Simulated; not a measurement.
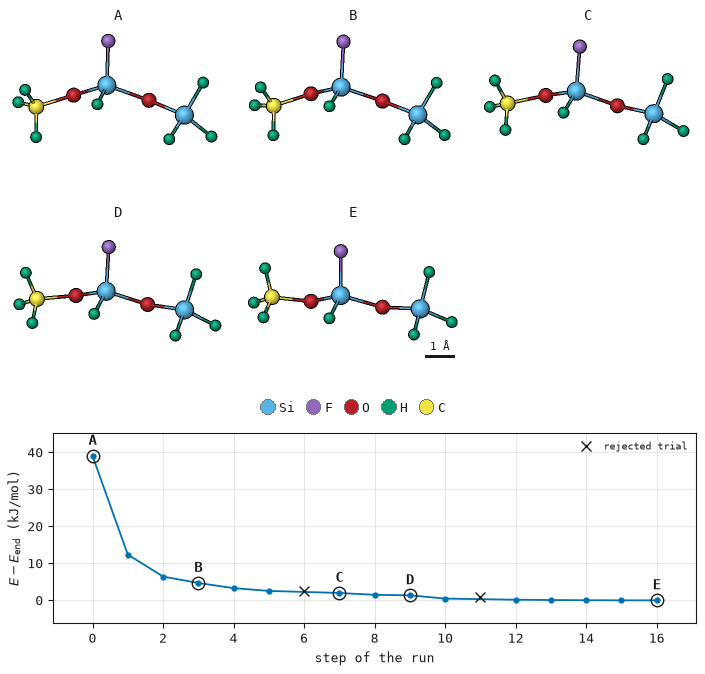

Frames of a relaxation of CH$_{7}$FO$_{2}$Si$_{2}$, marked on the history of the run. Style: ball-and-stick. Shown from a free direction.

The run prepares the start of a later molecular dynamics calculation, from a guessed geometry.

All numbers below come from RKS r2SCAN-D4/STO-3G. (no spin polarisation; force threshold 0.02 eV/Å; at most 40 steps)

Question: Describe the path.

Answer: The largest moves after the best rigid fit, 0.84 Å, are those of H atoms. By element the largest moves are H 0.84 Å, F 0.54 Å, Si 0.47 Å, O 0.37 Å, C 0.24 Å. Some distances before and after: F–Si 1.590 → 1.635 Å, C–O 1.420 → 1.458 Å, O–Si 1.679 → 1.712 Å, H–Si 1.460 → 1.454 Å. Bond angles that change, for instance: Si–O–C 125.0° → 109.9°, O–Si–O 109.5° → 101.7°, Si–O–Si 125.0° → 117.3°. Among other motions, groups turn about O–Si by about 30°, O–Si by about 25°, C–O by about 20°. After 14 accepted moves (16 points after the start) the energy has fallen by 39.1 kJ/mol. Largest force component: 2.1 eV/Å at the start, 0.011 eV/Å at the end. The line search rejected the trial steps at points 6, 11 of the run, counted from 0. From step 0 to 3: an H atom moves most (0.18 Å), energy −34.4 kJ/mol. From step 3 to 7: H atoms move most (0.29 Å), energy −2.70 kJ/mol. From step 7 to 9: H atoms move most (0.21 Å), energy −0.64 kJ/mol. From step 9 to 16: H atoms move most (0.25 Å), energy −1.36 kJ/mol.

Limits of the set-up: STO-3G is a minimal basis, so the numbers are rough.

Time and hardware: the r2SCAN-D4/STO-3G relaxation behind this (13 atoms in its input) took 1.8 min on one thread of Arm Neoverse V1, with a peak memory of 0.18 GiB. Launch command: `dft run input.yaml --threads 1 --pin off --max-ram 2048MiB --backend cpu --events-out ev --progress --plain --runs-dir out`. The host was shared, so the time is rough. The program was a development build.
